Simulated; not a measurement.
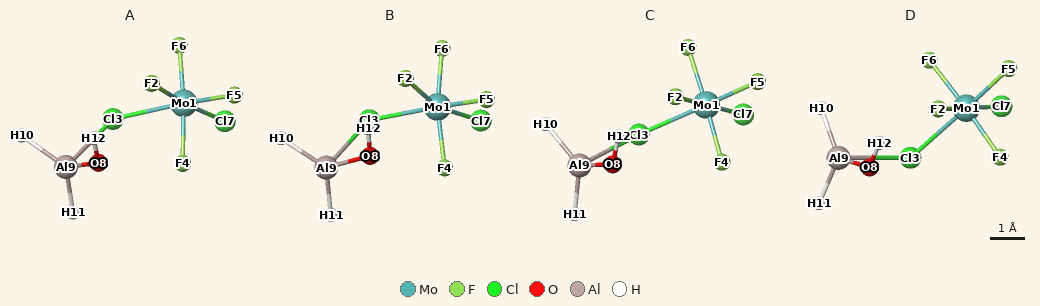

4 geometries from one relaxation of MoAlH₃OCl₂F₄, in shuffled order. The picture is a ball-and-stick view, seen from a free direction.

The run was meant to prepare an end point of a later path (reaction) calculation, from a guessed geometry; whether the relaxed structure still is that end point isn't judged here.

Computed with RKS PBE/def2-SVP. (no spin polarisation; force threshold 0.03 eV/Å; at most 50 steps)

**Order the frames from highest to lowest energy.**

B, A, C, D. They are steps 0, 5, 16, 30, at +0.344 eV, +0.119 eV, +0.019 eV relative to the last. Cl3 moves most after the best rigid fit: 1.30 Å. Largest moves by element: Cl 1.30 Å, H 1.18 Å, F 1.11 Å, O 0.75 Å, Al 0.37 Å, Mo 0.28 Å. Some distances before and after: Mo1–O8 3.063 → 4.005 Å, Mo1–F2 1.815 → 1.865 Å, Mo1–Cl7 2.316 → 2.286 Å, Cl3–Al9 2.660 → 2.630 Å. Among the angles between lasting bonds that change: F2–Mo1–F4 114.3° → 88.4°, F2–Mo1–Cl7 162.3° → 179.1°, Mo1–Cl3–Al9 98.5° → 111.3°. Among other motions, groups turn about Cl3–Al9 by about 55°. The energy falls by 0.344 eV in 30 geometry steps. Largest force component: 1.3 eV/Å at the start, 0.029 eV/Å at the end. The run took 2.3 min on 4 threads of Arm Neoverse V2, on a shared host, peak memory 0.32 GiB.
